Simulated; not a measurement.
# Rb3Bi (model cell, started as anti-ReO3 type): the cell at rest

Task: relax Rb3Bi (model cell, started as anti-ReO3 type) tightly.

Method: DFT PBEsol, scalar-relativistic, plane waves, PAW.

The structure was built from a prototype and need not be the compound's stable phase.

**1. Starting point**

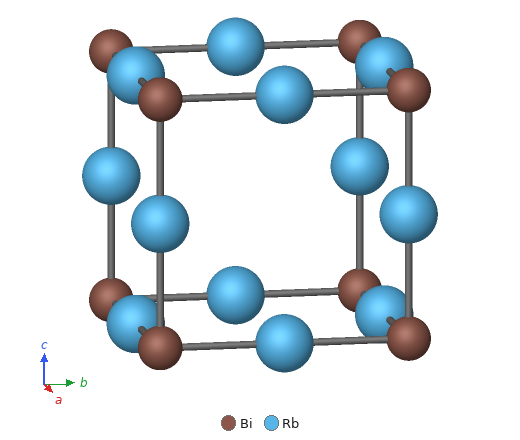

Start, viewed slightly off an axis; bismuth brown, rubidium blue. Some periodic images of atoms are drawn too.

As a file:

```cif
data_structure
_symmetry_space_group_name_H-M 'Pm-3m'
_symmetry_Int_Tables_number 221
_cell_length_a 6.8760
_cell_length_b 6.8760
_cell_length_c 6.8760
_cell_angle_alpha 90.000
_cell_angle_beta 90.000
_cell_angle_gamma 90.000
_cell_volume 325.09
loop_
_atom_site_label
_atom_site_type_symbol
_atom_site_symmetry_multiplicity
_atom_site_Wyckoff_symbol
_atom_site_fract_x
_atom_site_fract_y
_atom_site_fract_z
_atom_site_occupancy
Bi1 Bi 1 a 0.00000 0.00000 0.00000 1
Rb1 Rb 3 d 0.50000 0.00000 0.00000 1
```

**2. A coarse first look**

A quick single point on a coarse mesh tells whether the cell has a gap and how far it is from rest, which sets the k mesh and smearing that follow.

Contents of input.yaml:

```yaml
crystal:
  lattice:
    - [6.876, 0.0, 0.0]
    - [0.0, 6.876, 0.0]
    - [0.0, 0.0, 6.876]
  atoms:
    - { symbol: Bi, position: [0.0, 0.0, 0.0] }
    - { symbol: Rb, position: [0.5, 0.0, 0.0] }
    - { symbol: Rb, position: [0.0, 0.5, 0.0] }
    - { symbol: Rb, position: [0.0, 0.0, 0.5] }
kpoints:
  mp_grid: { grid: [4, 4, 4] }
hamiltonian:
  xc: pbesol
scf:
  occupations: { method: gaussian, width: 0.1 }
output:
  forces: true
  stress: true
  eigenvalues: true
```

The run is started by

```sh
> dft run input.yaml --threads 4 --pin off --max-ram 7168MiB --backend cpu --events-out ev --progress --plain --runs-dir out
```

Numbers of over 12 decimals in the logs are rounded to 6 here.

What it wrote:

```text
Engine: dft, x86_64-unknown-linux-gnu
Pseudopotentials: kind: paw
Pseudopotential: Bi, paw, valence charge 15, recommended cutoff 420 eV (normal), Bi.paw
Pseudopotential: Rb, paw, valence charge 9, recommended cutoff 420 eV (normal), Rb.paw
Functional definition: PBEsol
  exchange = pbesol_x
  correlation = pbesol_c
Crystal: 4 atoms, lattice volume = 325.093 Å³
[...]
k-point 0: bands = [... 17 lower, -7.2958, 1.6146, 2.0566, 2.0566, 2.0566, 3.9558, 3.9558, 4.7426, ... 1 higher]
  k-point 1: bands = [... 17 lower, -7.1857, 1.2822, 2.0131, 2.0131, 2.1490, 3.7303, 4.2188, 4.6009, ... 1 higher]
  k-point 2: bands = [... 17 lower, -7.0750, 0.9273, 1.9713, 1.9713, 2.6000, 3.0415, 4.5102, 4.5102, ... 1 higher]
  k-point 9: bands = [... 17 lower, -6.6889, 0.9325, 0.9325, 0.9325, 3.4303, 3.8270, 3.8270, 3.8270, ... 1 higher]
[key lines of the parts left out:]
SCF converged after 7 iterations
Free energy (F): -21893.522889 eV
Fermi energy:    2.103421 eV
P = ⅓ Tr σ = 1.0590 GPa (10.590 kbar)
```

Elapsed: 1.7 s, on 4 threads of Intel Xeon Platinum 8259CL at 2.50GHz (Skylake/Cascade Lake), shared host; peak memory 0.63 GiB.

This step gave:

```
pressure          : 1.059 GPa
volume per atom   : 81.27 Å³
gap on the k-mesh : 0 eV
```

The coarse mesh shows no gap and a pressure of 1.1 GPa.

**3. Relaxation**

The cell and atoms are relaxed, since residual forces and stress would shift the frequencies.

input.yaml, the sections that differ from step 2:

```yaml
kpoints:
  mp_grid: { grid: [6, 6, 6] }
output:
  forces: true
  stress: true
  eigenvalues: true
  write_density: true
  write_potential: true
  elf: true
  volumetric_format: npy
relax:
  adjacent_minimum: "off"
  f_tol: 0.005
  max_steps: 80
  cell: { stress_tol: 0.05 }
# crystal, hamiltonian, scf: as in step 2
```

What it wrote:

```text
[...]
Crystal: 4 atoms, lattice volume = 325.093 Å³
Basis set: ecut = 420 eV, 6403 PW (Γ), exchange–correlation on 96×96×96 points (8 copies of the dense FFT grid, shifted against one another)
Bands: 26, of which v1, the nominal top of the filled ones, is band 21 counted from 1 (20 counted from 0)
Symmetry: 48 space group operations
[...]
k-points: 20 of 216
[...]
SCF iter   1: F=—  HF=-21893.544334 eV  |F-HF|=—  |Δ(HF+E_count)|=         —  Δρ=1.30e-3  dr2=3.05e-2  ethr=1.77e-3  ⟨swp⟩=7.2  Hψ=2532  notcnv=0
[...]
SCF iter   7: F=-21893.543119 eV  HF=-21893.543119 eV  |F-HF|=4.26e-10  |Δ(HF+E_count)|=   4.89e-8  Δρ=8.54e-7  dr2=5.98e-9  ethr=2.38e-10  ⟨swp⟩=14.8  Hψ=4109  notcnv=0
SCF 1 converged in 7 iterations: F = -21893.543119 eV  dr2 = 5.98e-9
[...]
relax step   1: F+E_penalty+E_count = -21893.54311915 eV  Δ(F+E_penalty+E_count) = +0.000e0 eV  max|allowed force component| = 6.566e-30 eV/Å  Δτ_max = 0.0000 Å  P = +1.042 GPa  Ω = 325.093 Å³  (7 SCF iters, dr2 threshold 1.00e-7 eV, accepted)
Crystal: 4 atoms, lattice volume = 341.002 Å³
Basis set: ecut = 420 eV, 6667 PW (Γ), exchange–correlation on 96×96×96 points (8 copies of the dense FFT grid, shifted against one another)
[...]
iter 1 solved again at ethr=5.66e-6 eV; its pass at ethr=3.10e-3 eV (dr2=2.38e-3 eV) is discarded
[...]
SCF iter   6: F=-21893.624915 eV  HF=-21893.624915 eV  |F-HF|=6.16e-8  |Δ(HF+E_count)|=   4.83e-6  Δρ=4.83e-6  dr2=8.42e-8  ethr=9.52e-10  ⟨swp⟩=15.7  Hψ=5137  notcnv=0
SCF 2 converged in 6 iterations: F = -21893.624915 eV  dr2 = 8.42e-8
relax step   2: F+E_penalty+E_count = -21893.62491486 eV  Δ(F+E_penalty+E_count) = -8.180e-2 eV  max|allowed force component| = 2.572e-30 eV/Å  Δτ_max = 0.0000 Å  P = +0.627 GPa  Ω = 341.002 Å³  energy of the carried Pulay correction = -2.693e-4 eV  (6 SCF iters, dr2 threshold 4.00e-7 eV, accepted)
Crystal: 4 atoms, lattice volume = 368.178 Å³
Basis set: ecut = 420 eV, 7123 PW (Γ), exchange–correlation on 96×96×96 points (8 copies of the dense FFT grid, shifted against one another)
[...]
SCF iter   1: F=—  HF=-21893.681864 eV  |F-HF|=—  |Δ(HF+E_count)|=         —  Δρ=9.11e-4  dr2=7.09e-3  ethr=1.19e-5  ⟨swp⟩=2.8  Hψ=3250  notcnv=0
eigensolver tolerance schedule calibrated: the retry pair's looser diagonalisation under-reported the residual by θ = 0.29 (0.12/decade); ethr = c·dr2/N_el runs at the constant in force after the calibration composes with the one it found (an armed cap, an earlier calibration), c = 6.7e-2
[...]
SCF iter   2: F=—  HF=-21893.682470 eV  |F-HF|=—  |Δ(HF+E_count)|=   6.05e-4  Δρ=4.60e-4  dr2=3.64e-3  ethr=1.13e-5  ⟨swp⟩=2.0  Hψ=882  notcnv=0
[...]
SCF iter   6: F=-21893.683563 eV  HF=-21893.683563 eV  |F-HF|=5.91e-8  |Δ(HF+E_count)|=   4.26e-6  Δρ=2.06e-6  dr2=8.74e-8  ethr=6.40e-10  ⟨swp⟩=16.2  Hψ=5051  notcnv=0
SCF 3 converged in 6 iterations: F = -21893.683563 eV  dr2 = 8.74e-8
  Residual-converged pass: ⟨swp⟩=1.2  Hψ=605  notcnv=0  max |occ|·‖R‖ = 6.9e-9 eV (tolerance 1.0e-8 eV)  dr2=8.74e-8  dr2_onsite=1.03e-9  max |Δocc| = 2.1e-11
relax step   3: F+E_penalty+E_count = -21893.68356279 eV  Δ(F+E_penalty+E_count) = -5.865e-2 eV  max|allowed force component| = 1.917e-30 eV/Å  Δτ_max = 0.0000 Å  P = +0.103 GPa  Ω = 368.178 Å³  energy of the carried Pulay correction = -7.008e-4 eV  (6 SCF iters, dr2 threshold 4.00e-7 eV, accepted)
[...]
relax step   4: F+E_penalty+E_count = -21893.68560607 eV  Δ(F+E_penalty+E_count) = -2.043e-3 eV  max|allowed force component| = 5.197e-31 eV/Å  Δτ_max = 0.0000 Å  P = -0.003 GPa  Ω = 375.211 Å³  energy of the carried Pulay correction = -8.070e-4 eV  (6 SCF iters, dr2 threshold 2.65e-8 eV, accepted)
Basis set: ecut = 420 eV, 7249 PW (Γ), exchange–correlation on 100×100×100 points (8 copies of the dense FFT grid, shifted against one another)
[...]
SCF iter  12: F=-21893.686376 eV  HF=-21893.686376 eV  |F-HF|=2.18e-11  |Δ(HF+E_count)|=  7.02e-10  Δρ=4.63e-8  dr2=2.94e-11  ethr=1.00e-12  ⟨swp⟩=9.0  Hψ=2793  notcnv=0
SCF 5 converged in 12 iterations: F = -21893.686376 eV  dr2 = 2.94e-11
relax step   5: F+E_penalty+E_count = -21893.68637621 eV  Δ(F+E_penalty+E_count) = -7.701e-4 eV  max|allowed force component| = 4.787e-31 eV/Å  Δτ_max = 0.0000 Å  P = -0.003 GPa  Ω = 375.211 Å³  stress off target by 2.55e-3 GPa  SCF on the basis re-selected at this cell (its energy is not comparable with the rows above)  (12 SCF iters)
basis re-selected at this cell: Δ(F+E_penalty+E_count) = -7.701e-4 eV, ΔP = +0.001 GPa vs the last step (what re-selecting the basis moved, of the pressure what is left beyond the Pulay correction that the steps carried, after the strain that the cell walked since its last selection, with what the two solves' SCF thresholds leave and, on support functions, any second-order correction that the steps lacked; it is no measure of the basis error at this ecutwfc). The dense FFT grid was sized anew with the basis: this SCF ran on 50×50×50 points, the steps before it on 48×48×48, so part of this shift can come from that change (see relax.cell in the input reference). [rest of the remark cut]
SCF converged after 12 iterations
Free energy (F): -21893.686376 eV
[...]
Internal energy: -21893.679873 eV  (E = F + TS)
E sigma→0 (E₀):  -21893.683125 eV
Entropy (-TS):   -0.006503 eV (-1.626 meV/atom)
Fermi energy:    1.451634 eV
[...]
--- Stress (GPa, compression-positive) ---
       -0.002554       0.000000       0.000000
        0.000000      -0.002554      -0.000000
        0.000000      -0.000000      -0.002554
  P = ⅓ Tr σ = -0.0026 GPa (-0.026 kbar)
--- Band table (eV; the first three rows and the last of 20) ---
  k-point 0: bands = [... 17 lower, -7.7668, 1.1074, 1.3652, 1.3652, 1.3652, 3.2956, 3.2956, 4.1602, ... 1 higher]
  k-point 1: bands = [... 17 lower, -7.7376, 0.9106, 1.3524, 1.3524, 1.4642, 3.2406, 3.4027, 4.0445, ... 1 higher]
  k-point 2: bands = [... 17 lower, -7.6787, 0.5892, 1.3273, 1.3273, 1.7197, 2.8381, 3.7065, 3.9042, ... 1 higher]
  k-point 19: bands = [... 17 lower, -7.4298, 0.4902, 0.4902, 0.4902, 2.9436, 3.1273, 3.1273, 3.1273, ... 1 higher]
--- Relaxed structure (4 steps of the walk, 4 accepted, 1 SCFs on fresh bases) ---
  F+E_penalty+E_count = -21893.68637621 eV   max|allowed force component| = 4.787e-31 eV/Å   (the final SCF, on the basis selected at the relaxed cell)
  cell:  # Å, volume = 375.2112 Å³
    - [7.212602, 0, 0]
    - [0, 7.212602, 0]
    - [0, 0, 7.212602]
  atoms:
    - { symbol: Bi, position: [0, 0, 0] }
    - { symbol: Rb, position: [0.5, 0, 0] }
    - { symbol: Rb, position: [0, 0.5, 0] }
    - { symbol: Rb, position: [0, 0, 0.5] }
```

The job ended after 16 s (4 threads; peak memory 0.79 GiB).

The steps of the relaxation:

```tsv
step	energy less that of the first step (eV)	largest force component (eV/Å)	pressure (GPa)	volume (Å³)
1	0.0000	0.0000	1.04	325.09
2	-0.0818	0.0000	0.63	341.00
3	-0.1404	0.0000	0.10	368.18
4	-0.1425	0.0000	0.00	375.21
5*	-0.1433	0.0000	0.00	375.21
```

Relaxation steps marked * repeat the geometry before them on a plane-wave basis chosen anew for their cell, so energy and pressure can jump there.

The run keeps the 48 symmetry operations that it works with, so distortions that break them were not tested.

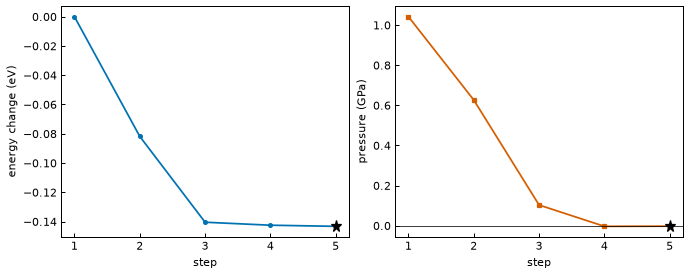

Energy and pressure along the relaxation. Stars mark steps on a basis chosen anew.

```tsv
conventional cell, symmetrised	before	after	change
a (Å)	6.876	7.213	+4.9 %
b (Å)	6.876	7.213	+4.9 %
c (Å)	6.876	7.213	+4.9 %
volume (Å³/atom)	81.27	93.80	+15.4 %
```

Final coordinates:

```xyz
4
Lattice="7.2126 0.0000 0.0000 0.0000 7.2126 0.0000 0.0000 0.0000 7.2126" Properties=species:S:1:pos:R:3 pbc="T T T"
Bi    0.0000    0.0000    0.0000
Rb    3.6063    0.0000    0.0000
Rb    0.0000    3.6063    0.0000
Rb    0.0000    0.0000    3.6063
```

This step gave:

```yaml
pressure: -0.002554 GPa
volume_per_atom: 93.80 Å³
```

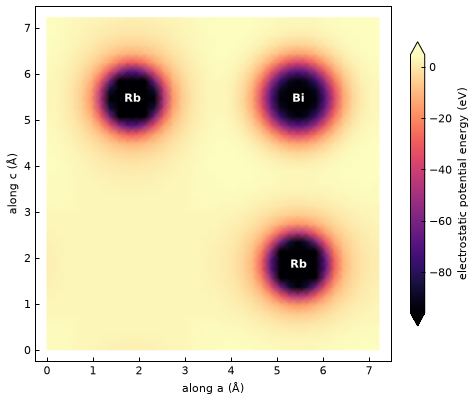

Electrostatic potential energy in the ac plane at fractional y = 1.000, with atoms of Bi and Rb within 0.2 Å of it. With pseudopotentials it is smooth inside the atoms' cores, unlike the true potential. The map starts off the cell's origin, so that atoms lie inside it.

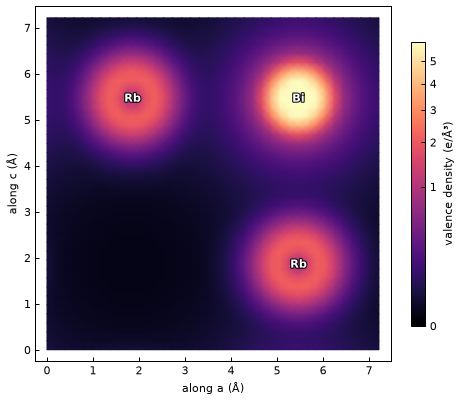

Valence density in the ac plane at fractional y = 1.000, with atoms of Bi and Rb within 0.2 Å of it. It is the smooth field of the valence electrons, not physical close to the nuclei. The map starts off the cell's origin, so that atoms lie inside it. The colour scale is stretched toward low values.

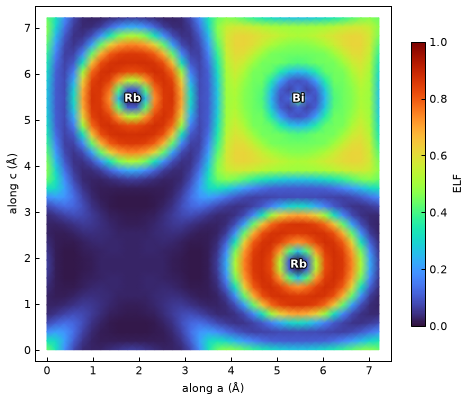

ELF in the ac plane at fractional y = 1.000, with atoms of Bi and Rb within 0.2 Å of it. It is the smooth field of the valence electrons, not physical close to the nuclei. The map starts off the cell's origin, so that atoms lie inside it.

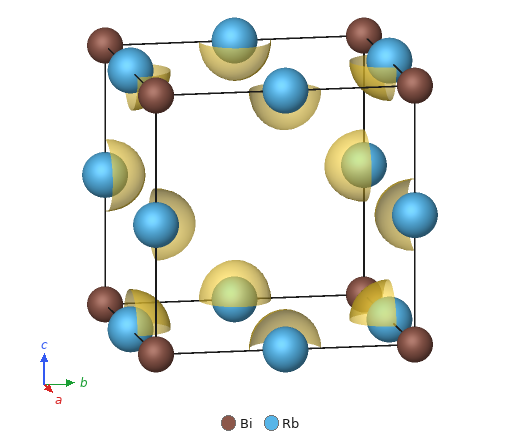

Surface of ELF = 0.8.

In this step the volume went from 81.27 to 93.80 Å³/atom.

**4. Bringing the structure to rest**

The relaxation is repeated from its end on the same settings, as a check that it has come to rest.

input.yaml, the sections that differ from step 3:

```yaml
crystal:
  lattice:
    - [7.2126015769, 0.0, 0.0]
    - [0.0, 7.2126015769, 0.0]
    - [0.0, 0.0, 7.2126015769]
  atoms:
    - { symbol: Bi, position: [0.0, 0.0, 0.0] }
    - { symbol: Rb, position: [0.5, 0.0, 0.0] }
    - { symbol: Rb, position: [0.0, 0.5, 0.0] }
    - { symbol: Rb, position: [0.0, 0.0, 0.5] }
output:
  forces: true
  stress: true
  eigenvalues: true
# kpoints, hamiltonian, scf, relax: as in step 3
```

What it wrote:

```text
[...]
Crystal: 4 atoms, lattice volume = 375.211 Å³
Basis set: ecut = 420 eV, 7249 PW (Γ), exchange–correlation on 100×100×100 points (8 copies of the dense FFT grid, shifted against one another)
Bands: 26, of which v1, the nominal top of the filled ones, is band 21 counted from 1 (20 counted from 0)
[... 1 set-up line as in the run before ...]
[...]
k-points: 20 of 216
[...]
--- Relaxed structure (1 steps of the walk, 1 accepted, 1 SCFs on fresh bases) ---
[...]
cell:  # Å, volume = 375.2112 Å³
    - [7.2126015769, 0.0, 0.0]
    - [0.0, 7.2126015769, 0.0]
    - [0.0, 0.0, 7.2126015769]
  atoms:
    - { symbol: Bi, position: [0.0, 0.0, 0.0] }
    - { symbol: Rb, position: [0.5, 0.0, 0.0] }
    - { symbol: Rb, position: [0.0, 0.5, 0.0] }
    - { symbol: Rb, position: [0.0, 0.0, 0.5] }
[key lines of the parts left out:]
SCF converged after 6 iterations
Free energy (F): -21893.686376 eV
Fermi energy:    1.451636 eV
P = ⅓ Tr σ = -0.0026 GPa (-0.026 kbar)
```

The job ended after 7 s (4 threads; peak memory 0.79 GiB).

Little changed from the start: no atom moved by 0.005 Å and no cell edge by 0.1 %.

In this step the volume went from 93.80 to 93.80 Å³/atom.

**5. Tight relaxation**

Phonons need a cell at rest on their own settings, so the relaxation is repeated with tight tolerances on forces and stress, using the mesh and the filling of the phonon run that follows.

input.yaml, the sections that differ from step 4:

```yaml
scf:
  occupations: { method: methfessel_paxton, width: 0.15 }
relax:
  adjacent_minimum: "off"
  f_tol: 0.001
  max_steps: 60
  cell: { stress_tol: 0.01 }
# crystal, kpoints, hamiltonian, output: as in step 4
```

What it wrote:

```text
[...]
Crystal: 4 atoms, lattice volume = 375.211 Å³
Basis set: ecut = 420 eV, 7249 PW (Γ), exchange–correlation on 100×100×100 points (8 copies of the dense FFT grid, shifted against one another)
Bands: 26, of which v1, the nominal top of the filled ones, is band 21 counted from 1 (20 counted from 0)
[... 1 set-up line as in the run before ...]
[...]
k-points: 20 of 216
[...]
--- Relaxed structure (1 steps of the walk, 1 accepted, 1 SCFs on fresh bases) ---
[...]
cell:  # Å, volume = 375.2112 Å³
    - [7.2126015769, 0.0, 0.0]
    - [0.0, 7.2126015769, 0.0]
    - [0.0, 0.0, 7.2126015769]
  atoms:
    - { symbol: Bi, position: [0.0, 0.0, 0.0] }
    - { symbol: Rb, position: [0.5, 0.0, 0.0] }
    - { symbol: Rb, position: [0.0, 0.5, 0.0] }
    - { symbol: Rb, position: [0.0, 0.0, 0.5] }
[key lines of the parts left out:]
SCF converged after 6 iterations
Free energy (F): -21893.680499 eV
Fermi energy:    1.436037 eV
P = ⅓ Tr σ = -0.0027 GPa (-0.027 kbar)
```

Elapsed: 7.2 s, on 4 threads; peak memory 0.79 GiB; 26 s of CPU time.

Little changed from the start: no atom moved by 0.005 Å and no cell edge by 0.1 %.

Numbers from this step:

```
pressure : -0.002710 GPa
```

The forces vanish by symmetry and the pressure is -0.003 GPa, within the tolerances set. The cell now holds 93.80 Å³/atom.

**6. Results**

| Property | Result |
| --- | --- |
| space group after relaxation (within 0.01 Å) | Pm-3m |
| lattice constant a | 7.213 Å |
| lattice constant b | 7.213 Å |
| lattice constant c | 7.213 Å |
| volume per atom | 93.8 Å³ |

In words: The forces vanish by symmetry and the pressure is -0.003 GPa, within the tolerances set. The cell now holds 93.80 Å³/atom. The relaxation keeps the symmetry of its start, so it says nothing on stability against lower symmetry. Spin-orbit coupling is left out, which can matter for the heavy elements here. The starting cell was built on a prototype and not taken from a measurement, so the phase need not exist.

[Logs are printed without paths, hosts, clocks, repeated set-up lines and the standing remarks that a program may print on its own settings, such as how far it seeks lower states.]

[Hosts, paths, dates, database ids (printed as entryN), source tags and the programs' standing remarks are cut or masked in the printed files.]
